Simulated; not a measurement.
The input:

```
crystal:
  lattice:
    - [5.3797078486, 0.0, 0.0]
    - [0.0, 5.3797078486, 0.0]
    - [0.0, 0.0, 3.6587470933]
  atoms:
    - { symbol: Li, position: [0.0, 0.5, 0.5] }
    - { symbol: Li, position: [0.5, 0.0, 0.5] }
    - { symbol: Ge, position: [0.5, 0.5, 0.0] }
    - { symbol: Ge, position: [0.0, 0.0, 0.0] }
    - { symbol: H, position: [0.8301654882, 0.3301654882, 0.0] }
    - { symbol: H, position: [0.6698345118, 0.8301654882, 0.0] }
    - { symbol: H, position: [0.5, 0.5, 0.5] }
    - { symbol: H, position: [0.1698345118, 0.6698345118, 0.0] }
    - { symbol: H, position: [0.3301654882, 0.1698345118, 0.0] }
    - { symbol: H, position: [0.0, 0.0, 0.5] }
basis:
  ecutwfc: 420
kpoints:
  mp_grid: { grid: [8, 8, 10] }
  band_path:
    path:
      - [[0.0, 0.0, 0.0], [0.0, 0.5, 0.0], [0.5, 0.5, 0.0], [0.0, 0.0, 0.0], [0.0, 0.0, 0.5], [0.0, 0.5, 0.5], [0.5, 0.5, 0.5], [0.0, 0.0, 0.5]]
      - [[0.0, 0.5, 0.0], [0.0, 0.5, 0.5]]
      - [[0.5, 0.5, 0.0], [0.5, 0.5, 0.5]]
    npoints: 14
hamiltonian:
  xc: pbe
scf:
  occupations: { method: gaussian, width: 0.1 }
  n_extra_bands: 25
output:
  forces: true
  stress: true
  eigenvalues: true
  populations: true
  dos: { projected: true, de: 0.02, nscf_kmesh: { grid: [10, 10, 12] } }
  bader: true
  write_density: true
  write_potential: true
  elf: true
  volumetric_format: npy
```

Run as:
```bash
dft run input.yaml --threads 1 --pin off --max-ram 2048MiB --backend cpu --events-out ev --progress --plain --runs-dir out
```

What does the calculation give for the electronic structure? The path is Γ–X–M–Γ–Z–R–A–Z|X–R|M–A.

A metal: 4 bands cross the Fermi level along this path. At M the nearest levels lie 2.39 eV below and 0.72 eV above the Fermi level. The density of states at the Fermi level is about 1 per eV and cell (mean within 0.25 eV), or 0.1 per atom. By projected weight, the states within 0.3 eV of the Fermi level are Ge 4p (65 %) and H 1s (20 %).

The structure is an invented one, so it need not be a known or stable phase.

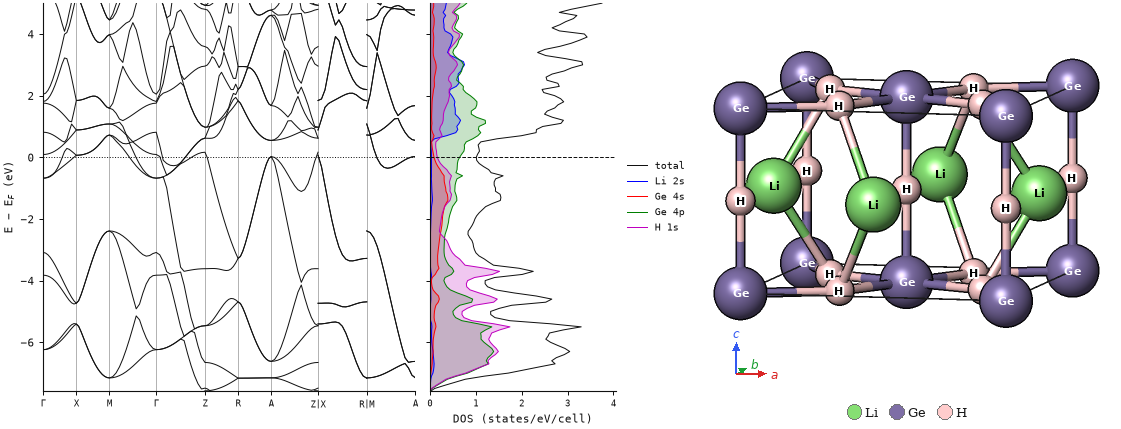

Band structure and density of states, beside the structure. Energies are counted from the Fermi level. The partial curves are projected on Löwdin-orthogonalised atomic shells; they sum to less than the total at higher energies, where shells without a projector contribute.

Run time: the PBE single point behind this (10 atoms in its input) took 2.4 min (wall time) on one thread of Arm Neoverse V1, with a peak memory of 0.67 GiB. The host was shared, so the time is rough. The program was a development build.
